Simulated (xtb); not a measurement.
# Geometry relaxation, with input and output: CH3Cl3Ge (part 1 of 3)

System: CH3Cl3Ge.
Method: GFN2-xTB (xtb 6.7.1).

The geometry comes from this level: PBE0-D4/def2-TZVP.

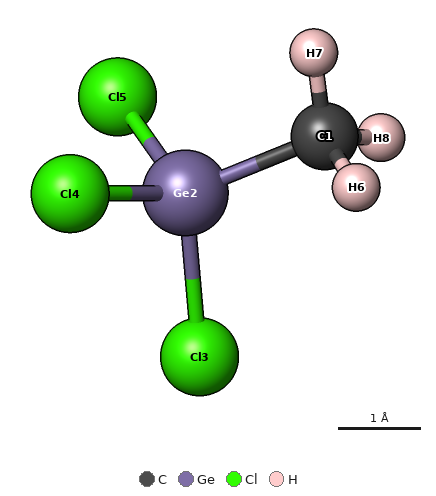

Fig. 1: The starting structure (ball-and-stick view, seen at an oblique angle; atoms are numbered from 1 in the order of the input). Sticks mark near contacts.

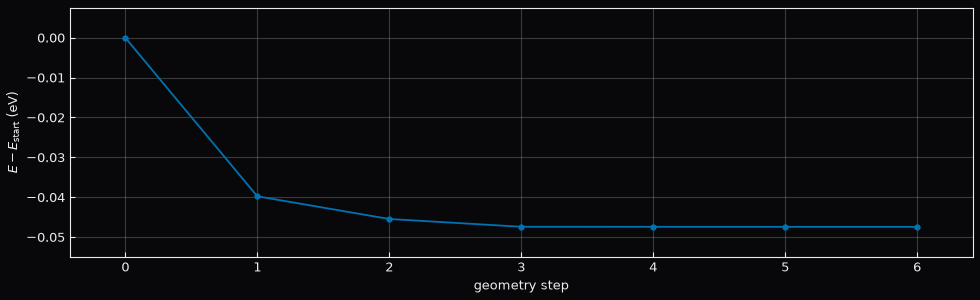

Fig. 2: Progress of the relaxation, step by step (steps are counted from 0).

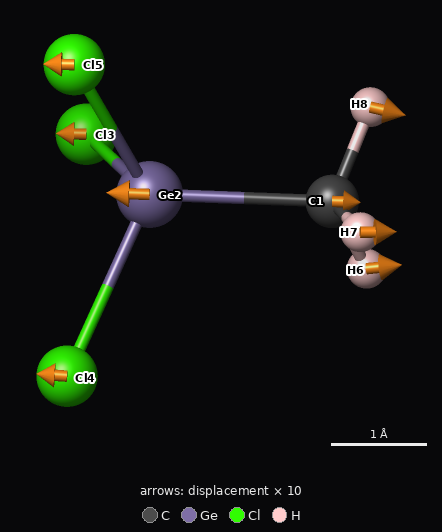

Fig. 3: The starting structure with the displacements as orange arrows, magnified 10 times (ball-and-stick view, seen at a tilt). The two geometries are laid on each other by the best rigid fit. After 6 geometry steps the energy has fallen by 0.047 eV. The atom that moves furthest after the best rigid fit is Ge2 (0.046 Å). Largest moves by element: Ge 0.046 Å, H 0.039 Å, Cl 0.033 Å, C 0.030 Å. Among the contacts that change: C1–Ge2 1.926 → 2.002 Å, Ge2–Cl3 2.135 → 2.130 Å, C1–H6 1.090 → 1.085 Å. (Atoms are counted from 1 in the order of the input.)

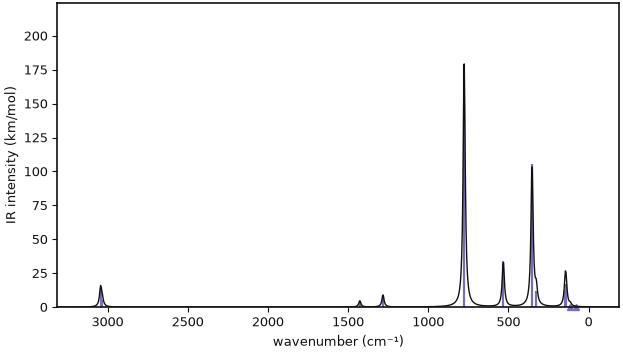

Fig. 4: Harmonic infrared spectrum, unscaled: sticks (degenerate modes added up, dark ones marked on the axis) with a Lorentzian envelope of 16 cm⁻¹ full width, scaled to the tallest stick. 18 modes from 78 to 3043 cm⁻¹, none imaginary. The strongest line is at 776 cm⁻¹ (179 km/mol).

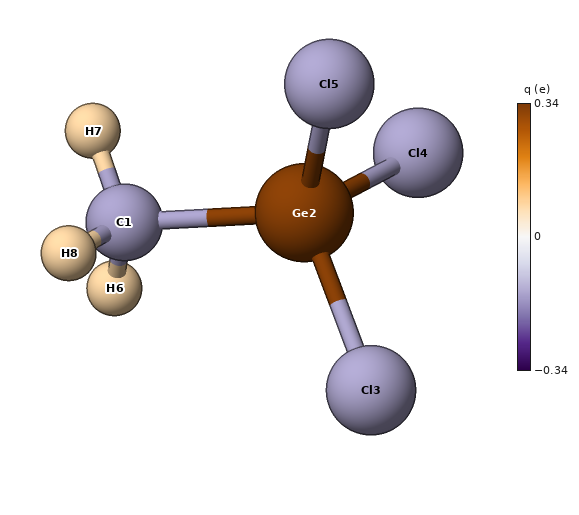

Fig. 5: Mulliken charges, as the colour of each atom (ball-and-stick view, seen at a tilt; atoms are numbered from 1 in the order of the input). By element: C −0.15, Ge +0.32, Cl −0.14 and H +0.08 e.

The input that produced these results follows, with the program's output.

The input (geom.xyz):
```
8
start
C     -0.721700    -0.204500     0.818500
Ge     0.537300     0.134100    -0.598800
Cl     2.175500    -1.233700    -0.527300
Cl    -0.380800    -0.061300    -2.516900
Cl     1.341100     2.108300    -0.468200
H     -1.109000    -1.217600     0.713600
H     -1.536800     0.515100     0.746900
H     -0.213500    -0.097400     1.776400
```

Launch command:
```bash
xtb geom.xyz --ohess vtight > xtb.out
```

What the program printed:
```
* xtb version 6.7.1
   ID    Z sym.   atoms
    1    6 C      1
    2   32 Ge     2
    3   17 Cl     3-5
    4    1 H      6-8

           -------------------------------------------------
          |                Calculation Setup                |
           -------------------------------------------------

          program call               : xtb geom.xyz --ohess vtight
          coordinate file            : geom.xyz
          omp threads                :                     1

           -------------------------------------------------
          |                 G F N 2 - x T B                 |
           -------------------------------------------------

      * Hamiltonian:
        H0-scaling (s, p, d)           1.850000    2.230000    2.230000
        zeta-weighting                 0.500000
      * Dispersion:
        s8                             2.700000
        a1                             0.520000
        a2                             5.000000
        s9                             5.000000
      * Repulsion:
        kExp                           1.500000    1.000000
        rExp                           1.000000
      * Coulomb:
        alpha                          2.000000
        third order                    shell-resolved
        anisotropic                    true
        a3                             3.000000
        a5                             4.000000
        cn-shift                       1.200000
        cn-exp                         4.000000
        max-rad                        5.000000

          ...................................................
          :                      SETUP                      :
          :.................................................:
          :  # basis functions                  47          :
          :  # atomic orbitals                  43          :
          :  # shells                           17          :
          :  # electrons                        32          :
          :  max. iterations                   250          :
          :  Hamiltonian                  GFN2-xTB          :
          :  restarted?                      false          :
          :  GBSA solvation                  false          :
          :  PC potential                    false          :
          :  electronic temp.          300.0000000     K    :
          :  accuracy                    1.0000000          :
          :  -> integral cutoff          0.2500000E+02      :
          :  -> integral neglect         0.1000000E-07      :
          :  -> SCF convergence          0.1000000E-05 Eh   :
          :  -> wf. convergence          0.1000000E-03 e    :
          :  Broyden damping             0.4000000          :
          :  net charge                          0          :
          :  unpaired electrons                  0          :
          ...................................................

 iter      E             dE          RMSdq      gap      omega  full diag
   1    -19.1396605 -0.191397E+02  0.583E+00    5.57       0.0  T
   2    -18.8519078  0.287753E+00  0.731E+00    7.11       1.0  T
   3    -19.4601259 -0.608218E+00  0.297E+00    5.96       1.0  T
   4    -19.4439777  0.161482E-01  0.107E+00    6.01       1.0  T
   5    -19.4621767 -0.181990E-01  0.167E-01    5.86       1.0  T
   6    -19.4621905 -0.137513E-04  0.145E-01    5.87       1.0  T
   7    -19.4622170 -0.265947E-04  0.403E-02    5.86       1.0  T
   8    -19.4622178 -0.739405E-06  0.219E-02    5.86       1.6  T
   9    -19.4622197 -0.193561E-05  0.683E-03    5.86       5.2  T
  10    -19.4622199 -0.151146E-06  0.151E-03    5.86      23.4  T
  11    -19.4622199 -0.117928E-07  0.490E-04    5.86      72.1  T
  12    -19.4622199 -0.155115E-09  0.279E-04    5.86     126.8  T

   *** convergence criteria satisfied after 12 iterations ***

         #    Occupation            Energy/Eh            Energy/eV
      -------------------------------------------------------------
         1        2.0000           -1.0630965             -28.9283
       ...           ...                  ...                  ...
        10        2.0000           -0.4824429             -13.1279
        11        2.0000           -0.4526288             -12.3167
        12        2.0000           -0.4526259             -12.3166
        13        2.0000           -0.4415995             -12.0165
        14        2.0000           -0.4415937             -12.0164
        15        2.0000           -0.4398093             -11.9678
        16        2.0000           -0.4387164             -11.9381 (HOMO)
        17                         -0.2233782              -6.0784 (LUMO)
        18                         -0.1116517              -3.0382
        19                         -0.1116124              -3.0371
        20                         -0.0648189              -1.7638
        21                          0.0058231               0.1585
       ...                                ...                  ...
        43                          1.1985133              32.6132
      -------------------------------------------------------------
                  HL-Gap            0.2153382 Eh            5.8597 eV
             Fermi-level           -0.3310473 Eh           -9.0083 eV

 SCC (total)                   0 d,  0 h,  0 min,  0.007 sec
 SCC setup                      ...        0 min,  0.000 sec (  0.732%)
 Dispersion                     ...        0 min,  0.000 sec (  0.302%)
 classical contributions        ...        0 min,  0.000 sec (  0.063%)
 integral evaluation            ...        0 min,  0.001 sec ( 14.347%)
 iterations                     ...        0 min,  0.004 sec ( 60.140%)
 molecular gradient             ...        0 min,  0.002 sec ( 23.493%)
 printout                       ...        0 min,  0.000 sec (  0.801%)

         :::::::::::::::::::::::::::::::::::::::::::::::::::::
         ::                     SUMMARY                     ::
         :::::::::::::::::::::::::::::::::::::::::::::::::::::
         :: total energy             -19.395100866508 Eh    ::
         :: gradient norm              0.031636338834 Eh/a0 ::
         :: HOMO-LUMO gap              5.859650383381 eV    ::
         ::.................................................::
         :: SCC energy               -19.462209259958 Eh    ::
         :: -> isotropic ES           -0.001190345548 Eh    ::
         :: -> anisotropic ES         -0.000055960237 Eh    ::
         :: -> anisotropic XC          0.003197775530 Eh    ::
         :: -> dispersion             -0.007417634891 Eh    ::
         :: repulsion energy           0.067108393450 Eh    ::
         :: add. restraining           0.000000000000 Eh    ::
         :: total charge              -0.000000000000 e     ::
         :::::::::::::::::::::::::::::::::::::::::::::::::::::

      -----------------------------------------------------------
     |                   =====================                   |
     |                        A N C O P T                        |
     |                   =====================                   |
     |               Approximate Normal Coordinate               |
     |                Rational Function Optimizer                |
      -----------------------------------------------------------

          ...................................................
          :                      SETUP                      :
          :.................................................:
          :   optimization level         verytight          :
          :   max. optcycles                   200          :
          :   ANC micro-cycles                  20          :
          :   degrees of freedom                18          :
          :.................................................:
          :   RF solver                   davidson          :
          :   write xtbopt.log                true          :
          :   linear?                        false          :
          :   energy convergence         0.1000000E-06 Eh   :
          :   grad. convergence          0.2000000E-03 Eh/α :
          :   maximum RF displ.          1.0000000          :
          :   Hlow (freq-cutoff)         0.1000000E-01      :
          :   Hmax (freq-cutoff)         5.0000000          :
          :   S6 in model hess.         20.0000000          :
          ...................................................

generating ANC from exact Hessian ...
Using Lindh-Hessian (1995)
 Shifting diagonal of input Hessian by    7.8687587566059845E-003
 Lowest  eigenvalues of input Hessian
    0.000000    0.000000    0.000000    0.000000    0.000000    0.000000
    0.010000    0.010001    0.010247    0.011392    0.012217    0.012219
    0.039273    0.039276    0.076893    0.127291    0.127302    0.156383
 Highest eigenvalues
    0.264039    0.264167    0.369478    0.820435    1.089100    1.089122

........................................................................
.............................. CYCLE    1 ..............................
........................................................................

 iter      E             dE          RMSdq      gap      omega  full diag
   1    -19.4622199 -0.194622E+02  0.817E-05    5.86       0.0  T
   2    -19.4622199  0.547118E-12  0.505E-05    5.86     699.7  T
   3    -19.4622199  0.195612E-10  0.449E-05    5.86     787.1  T
     SCC iter.                  ...        0 min,  0.001 sec
     gradient                   ...        0 min,  0.002 sec
 * total energy  :   -19.3951009 Eh     change       -0.1975380E-09 Eh
   gradient norm :     0.0316368 Eh/α   predicted     0.0000000E+00 (-100.00%)
   displ. norm   :     0.1391405 α      lambda       -0.2849400E-02
   maximum displ.:     0.1206907 α      in ANC's #9, #12, #15, ...

........................................................................
.............................. CYCLE    2 ..............................
........................................................................
```

Time and hardware: the xtb run behind this (8 atoms in its input) took 0.32 s (wall time) on one thread of Arm Neoverse V2. The host was shared with other jobs, which can slow a run.
